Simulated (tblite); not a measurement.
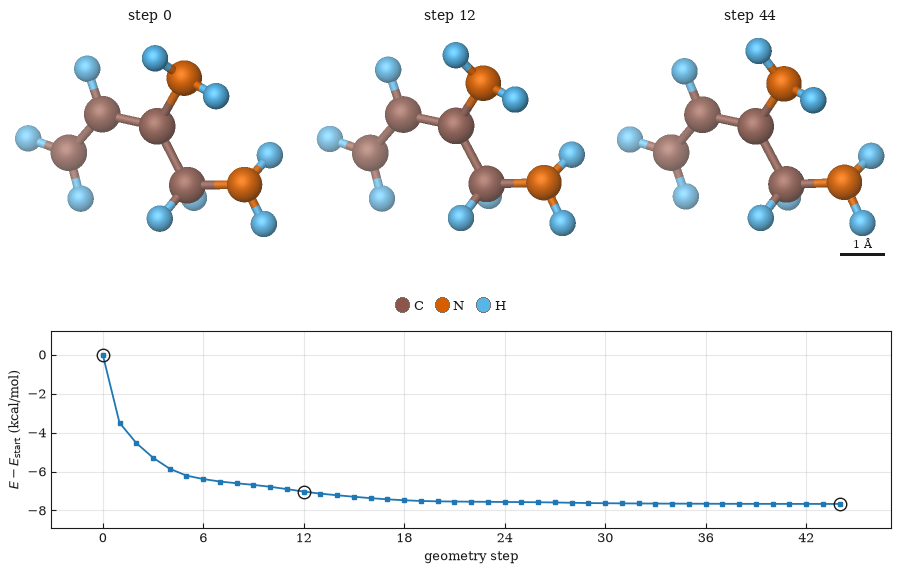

Frames of a relaxation of C4H9N2 (multiplicity 2), marked on the history of the run. The picture is a ball-and-stick view, seen at a tilt.

Theory: GFN2-xTB geometry optimisation, gas phase in tblite 0.8.0. 

**Describe the path.**

The largest move after the best rigid fit is that of an H atom, 0.31 Å. By element the largest moves are H 0.31 Å, N 0.13 Å, C 0.07 Å. Near-neighbour distances that change, for instance: C–N 1.488 → 1.381 Å, C–C 1.431 → 1.389 Å, C–C 1.347 → 1.366 Å, H–N 1.026 → 1.010 Å. Bond angles that change, for instance: H–N–H 107.3° → 115.6°, C–N–H 108.0° → 113.7°, N–C–H 108.8° → 113.0°. After 44 geometry steps the energy has fallen by 7.66 kcal/mol. From step 0 to 12: an H atom moves most (0.15 Å), energy −7.03 kcal/mol. From step 12 to 44: H atoms move most (0.17 Å), energy −0.63 kcal/mol.

```
step  E − E(0), kcal/mol
   0                0.00
   1               -3.50
   2               -4.53
   3               -5.29
   4               -5.86
   5               -6.21
   6               -6.39
   7               -6.51
   8               -6.60
   9               -6.69
  10               -6.78
  12               -7.03
  14               -7.22
  15               -7.30
  17               -7.43
  19               -7.51
  21               -7.54
  23               -7.56
  24               -7.56
  26               -7.58
  28               -7.60
  30               -7.63
  31               -7.63
  33               -7.64
  35               -7.65
  37               -7.66
  39               -7.66
  40               -7.66
  42               -7.66
  44               -7.66
```

Timing: the GFN2-xTB geometry optimisation behind this (15 atoms in its input) took 0.2 s on one thread of Arm Neoverse V1, with a peak memory of 0.18 GiB. The host was shared with other jobs.
